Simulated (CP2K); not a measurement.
# AM1 run of C2F2 (SMILES FC#CF)

What is the vertical ionisation energy of C2F2 at AM1? 

The calculation is run with CP2K 2026.2.

### 1 The molecule

The species is C2F2 (4 atoms), meant as a singlet with charge 0. SMILES: `FC#CF`. The shape is that of a PBE0-D4/def2-TZVP optimisation.

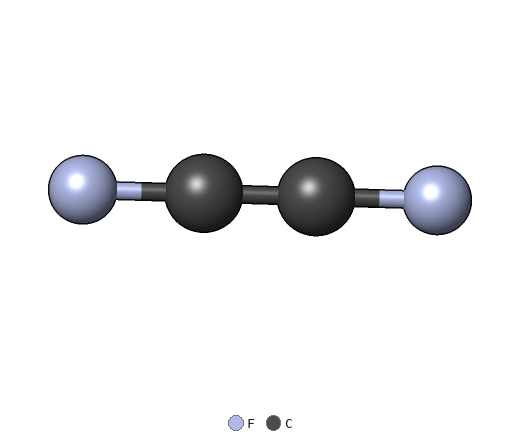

The structure, seen from a chosen angle (fluorine light blue, carbon dark grey).

### 2 The energy at AM1

Contents of qs.inp:

```
&GLOBAL
    PROJECT qs
    RUN_TYPE ENERGY
    PRINT_LEVEL MEDIUM
&END GLOBAL

&FORCE_EVAL
    METHOD QS
    &DFT
        CHARGE 0
        MULTIPLICITY 1
        &QS
            METHOD AM1
            EPS_DEFAULT 1.0E-10
            &SE
                &COULOMB
                    CUTOFF [angstrom] 50
                    RC_RANGE [angstrom] 0
                &END COULOMB
                &EXCHANGE
                    CUTOFF [angstrom] 50
                    RC_RANGE [angstrom] 0
                &END EXCHANGE
            &END SE
        &END QS
        &POISSON
            PERIODIC NONE
            POISSON_SOLVER ANALYTIC
        &END POISSON
        &SCF
            SCF_GUESS ATOMIC
            EPS_SCF 1.0E-07
            MAX_SCF 100
            ADDED_MOS 8
            &DIAGONALIZATION
                ALGORITHM STANDARD
            &END DIAGONALIZATION
            &MIXING
                METHOD DIRECT_P_MIXING
                ALPHA 0.4
            &END MIXING
        &END SCF
        &PRINT
            &MOMENTS
                PERIODIC F
                REFERENCE COM
                MAX_MOMENT 1
            &END MOMENTS
            &MO ON
                ENERGIES T
                OCCUPATION_NUMBERS T
                NDIGITS 6
                &EACH
                    QS_SCF 0
                &END EACH
                ADD_LAST NUMERIC
            &END MO
            &HIRSHFELD OFF
            &END HIRSHFELD
        &END PRINT
    &END DFT
    &SUBSYS
        &CELL
            ABC [angstrom] 8.3 8.3 11.7
            PERIODIC NONE
        &END CELL
        &COORD
            UNIT bohr
            F     -0.2577586     0.2418849     3.5012846
            C     -0.0636838     0.0570697     1.1020883
            C      0.1160292    -0.1141395    -1.1213635
            F      0.3101041    -0.2989547    -3.5205598
        &END COORD
        &TOPOLOGY
            &CENTER_COORDINATES
            &END CENTER_COORDINATES
        &END TOPOLOGY
    &END SUBSYS
&END FORCE_EVAL
```

On the command line:

```bash
$ OMP_NUM_THREADS=1 cp2k.psmp -i qs.inp -o qs.out
```

The log of the run (excerpt; [...] marks lines left out):

```text
CP2K| version string:                                       CP2K version 2026.2
[...]
 GLOBAL| Method name                                                        CP2K
[...]
 GLOBAL| Run type                                                         ENERGY
[...]
 *** WARNING in qs_environment.F:2210 :: More added MOs requested than     ***
 *** available. The full set of unoccupied MOs will be used. Use           ***
 *** 'ADDED_MOS -1' to always use all available MOs and to get rid of this ***
[...]
                             - Atoms:                                          4
[...]
                             - Spherical basis functions:                     16
[...]
 Number of electrons:                                                         22
[...]
     1 P_Mix/Diag. 0.40E+00    0.0     0.94237943       -40.5477804423 -4.05E+01
[...]
    15 DIIS/Diag.  0.47E-07    0.0     0.00000004       -44.9628429274 -1.71E-13
  *** SCF run converged in    15 steps ***
  Core-core repulsion energy [eV]:                           1155.78528199887546
  Core Hamiltonian energy [eV]:                             -2006.96416103464867
  Two-electron integral energy [eV]:                         -744.64459828609870
  Electronic energy [eV]:                                   -2379.28646017769779
  Total energy [eV]:                                        -1223.50117817882233
  Atomic reference energy [eV]:                              1222.67203210103889
  Heat of formation [kcal/mol]:                               -19.12056430127686
[...]
 SE_DIPOLE| Moment [Debye]          0.00000000      -0.00000000      -0.00000002
 SE_DIPOLE| Derivative [a.u.]       0.00000000       0.00000000       0.00000000
 ENERGY| Total FORCE_EVAL ( QS ) energy [hartree]            -44.962842927374041
[...]
```

Wall time 0.2 s (1 thread of Arm Neoverse V1, shared host).

### 3 The doublet cation at the same level

Contents of run.inp:

```
&GLOBAL
   PROJECT run
   RUN_TYPE ENERGY
   PRINT_LEVEL MEDIUM
&END GLOBAL
&FORCE_EVAL
   METHOD QUICKSTEP
   &DFT
      CHARGE 1
      MULTIPLICITY 2
      UNRESTRICTED_KOHN_SHAM T
      # Quickstep
      &QS
         METHOD AM1
         EPS_DEFAULT 1.0E-10
         &SE
            &COULOMB
               CUTOFF [angstrom] 50
               RC_RANGE [angstrom] 0
            &END COULOMB
            &EXCHANGE
               CUTOFF [angstrom] 50
               RC_RANGE [angstrom] 0
            &END EXCHANGE
         &END SE
      &END QS
      # cluster boundary conditions
      &POISSON
         PERIODIC NONE
         POISSON_SOLVER ANALYTIC
      &END POISSON
      # self-consistent field
      &SCF
         SCF_GUESS ATOMIC
         EPS_SCF 1.0E-07
         MAX_SCF 100
         ADDED_MOS 8
         &DIAGONALIZATION
            ALGORITHM STANDARD
         &END DIAGONALIZATION
         &MIXING
            METHOD DIRECT_P_MIXING
            ALPHA 0.4
         &END MIXING
      &END SCF
      &PRINT
         &MOMENTS
            PERIODIC F
            REFERENCE COM
            MAX_MOMENT 1
         &END MOMENTS
         &MO ON
            ENERGIES T
            OCCUPATION_NUMBERS T
            NDIGITS 6
            &EACH
               QS_SCF 0
            &END EACH
            ADD_LAST NUMERIC
         &END MO
         &HIRSHFELD OFF
         &END HIRSHFELD
      &END PRINT
   &END DFT
   # structure
   &SUBSYS
      # vacuum box
      &CELL
         ABC 8.3 8.3 11.7
         PERIODIC NONE
      &END CELL
      &COORD
         UNIT bohr
         F     -0.2577586     0.2418849     3.5012846
         C     -0.0636838     0.0570697     1.1020883
         C      0.1160292    -0.1141395    -1.1213635
         F      0.3101041    -0.2989547    -3.5205598
      &END COORD
      &TOPOLOGY
         &CENTER_COORDINATES
         &END CENTER_COORDINATES
      &END TOPOLOGY
   &END SUBSYS
&END FORCE_EVAL
```

On the command line:

```bash
$ OMP_NUM_THREADS=1 cp2k.psmp run.inp > run.out
```

The log of the run (excerpt; [...] marks lines left out):

```text
CP2K| version string:                                       CP2K version 2026.2
[...]
 GLOBAL| Method name                                                        CP2K
[...]
 GLOBAL| Run type                                                         ENERGY
[...]
 *** WARNING in qs_environment.F:2191 :: More ADDED_MOs requested for beta ***
 *** spin than available.                                                  ***
 *** WARNING in qs_environment.F:2210 :: More added MOs requested than     ***
 *** available. The full set of unoccupied MOs will be used. Use           ***
 *** 'ADDED_MOS -1' to always use all available MOs and to get rid of this ***
[...]
                             - Atoms:                                          4
[...]
                             - Spherical basis functions:                     16
[...]
 Number of electrons:                                                         11
[...]
     1 P_Mix/Diag. 0.40E+00    0.0     0.47149079       -39.8435914472 -3.98E+01
[...]
    16 DIIS/Diag.  0.16E-06    0.0     0.00000010       -44.5675373478 -3.20E-13
  *** SCF run converged in    16 steps ***
  Core-core repulsion energy [eV]:                           1155.78528199887546
  Core Hamiltonian energy [eV]:                             -1941.88124920084647
  Two-electron integral energy [eV]:                         -853.29679821853642
  Electronic energy [eV]:                                   -2368.52964831011423
  Total energy [eV]:                                        -1212.74436631123899
  Atomic reference energy [eV]:                              1222.67203210103889
  Heat of formation [kcal/mol]:                               228.93742994345703
[...]
 SE_DIPOLE| Moment [Debye]          0.00000003       0.00000000      -0.00000002
 SE_DIPOLE| Derivative [a.u.]       0.00000000       0.00000000       0.00000000
 ENERGY| Total FORCE_EVAL ( QS ) energy [hartree]            -44.567537347757529
[...]
```

It took 0.22 s on 1 thread of Arm Neoverse V1, shared host.

### 4 Outcome

At AM1:

| quantity | value |
| --- | --- |
| singlet C2F2: total energy | -44.96284 Eh |
| singlet C2F2: dipole moment | 0.00 D |
| singlet C2F2: HOMO energy | -10.87 eV |
| singlet C2F2: LUMO energy | 1.10 eV |
| singlet C2F2: HOMO–LUMO gap | 11.98 eV |
| singlet C2F2: heat of formation | -19.1 kcal/mol |
| doublet cation: total energy | -44.56754 Eh |
| doublet cation: HOMO energy (highest over α and β) | -18.51 eV |
| doublet cation: LUMO energy (lowest over α and β) | -10.63 eV |
| doublet cation: heat of formation | 228.9 kcal/mol |
| vertical ionisation energy (to the doublet cation) | 10.757 eV |

The vertical ionisation energy comes to 10.76 eV (248 kcal/mol).
